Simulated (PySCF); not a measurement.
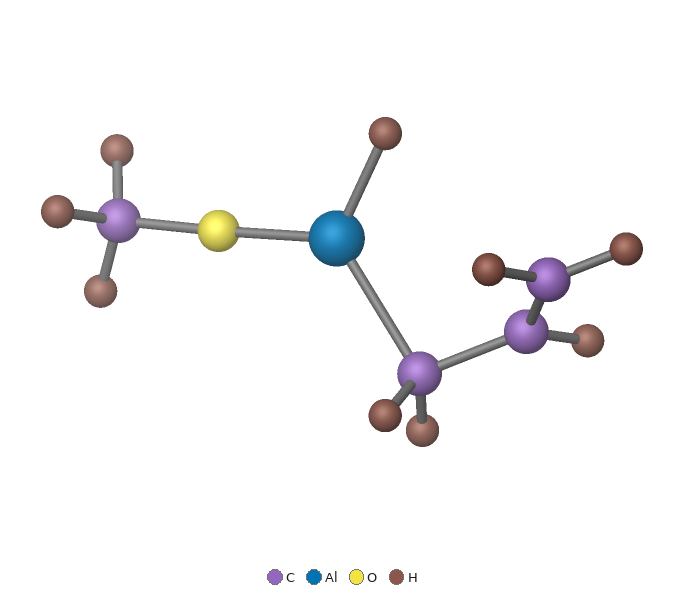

The geometry was computed by an optimisation with GFN2-xTB. No frequency run is at hand to confirm it as a minimum. Properties computed with B3LYP/def2-SVPD, gas phase (PySCF 2.14.0). Excitations: vertical, linear response.

Question: What is the mean static polarisability?

Answer: 81.5 bohr³.

Question: Estimate the brightest of the 8 lowest singlets.

Answer: 6.22 eV.

Question: Estimate the HOMO energy (Kohn–Sham orbital).

Answer: −6.38 eV.

Question: Give the lowest vertical singlet excitation at this level.

Answer: 4.62 eV.

The geometry is semi-empirical. Around Al such bond lengths and angles can be off by a tenth of an ångström or more and by several degrees, and values that hang on the shape move with them.

The TDDFT B3LYP/def2-SVPD run behind this (15 atoms in its input) took 23 s of wall time on one thread of Intel Xeon 6975P-C, with a peak memory of 0.79 GiB. The host was shared, so the time is rough.
